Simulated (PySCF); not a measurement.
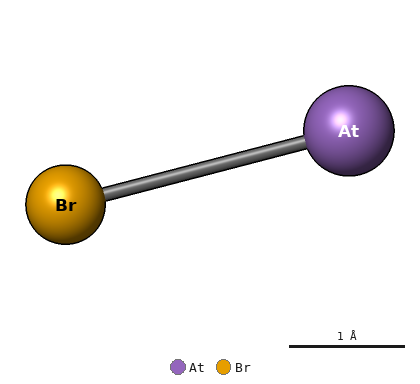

A diatomic species, drawn at its PBE0/cc-pVTZ(-PP) bond length. The species is neutral and a spin singlet. Program: PySCF 2.14.0; At cc-pVTZ-PP with ECP60, Br cc-pVTZ-PP with ECP10; scalar-relativistic core potentials.

Give the equilibrium distance, the harmonic wavenumber and the dissociation energy to ground-configuration atoms with PBE0/cc-pVTZ(-PP).

The species is AtBr.

```tsv
level	r_e (Å)	ω_e (cm⁻¹)	D_e (eV)
PBE0/cc-pVTZ(-PP)	2.558	249	2.09
```
